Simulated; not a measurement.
System: CmSe₂, space group P1, 6 atoms in the cell, a cell with substituted atoms.

```cif
data_structure
_symmetry_space_group_name_H-M 'P 1'
_symmetry_Int_Tables_number 1
_cell_length_a 4.1119
_cell_length_b 4.1118
_cell_length_c 8.3892
_cell_angle_alpha 90.005
_cell_angle_beta 89.999
_cell_angle_gamma 89.998
_cell_volume 141.84
loop_
_atom_site_label
_atom_site_type_symbol
_atom_site_fract_x
_atom_site_fract_y
_atom_site_fract_z
_atom_site_occupancy
Se1 Se 0.02033 0.98192 0.01192 1
Se2 Se 0.48434 0.55765 0.98506 1
Se3 Se 0.54755 0.01293 0.63031 1
Se4 Se 0.99609 0.48531 0.36367 1
Cm1 Cm 0.43210 0.93882 0.26546 1
Cm2 Cm 0.96754 0.48569 0.74986 1
```

Method: DFT with PBE, PAW plane waves, spin-polarised, 5×5×2 k mesh, 420 eV cutoff, Fermi-Dirac smearing of 0.1 eV.

Predict the main features of the density of states.

It is a metal. The density of states at the Fermi level is about 1.8 per eV and cell (mean within 0.25 eV), or 0.29 per atom. By projected weight, the states within 0.3 eV of the Fermi level are Se (70 %) and Cm (30 %). At the Fermi level spin up gives about 0.82 and spin down about 0.94 states per eV, a polarisation (up − down)/(up + down) of about −0.1. The two spin channels differ: the cell has a net moment of 13.8 μB, with spin up in the majority.

The run may have settled in a state above the lowest, so this need not be the ground state. The structure was built from a prototype or by substitution, so it need not be a known phase. The atoms aren't at rest in this cell (largest force 2.5 eV/Å), so the relaxed material can differ. The cell is at 5 GPa in this functional. Spin-orbit coupling is left out, which matters for Cm.

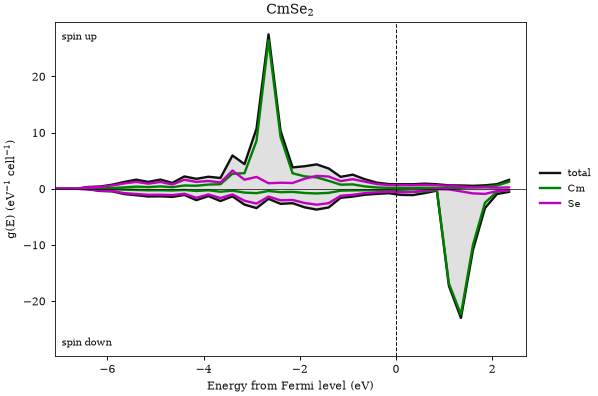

Density of states. Energies are counted from the Fermi level. The partial curves are projected on Löwdin-orthogonalised atomic shells. Spin-down states are drawn negative.

Time and hardware: the run behind this (6 atoms in its input) needed 2.2 min on one thread (processor not recorded). The program was a development build.
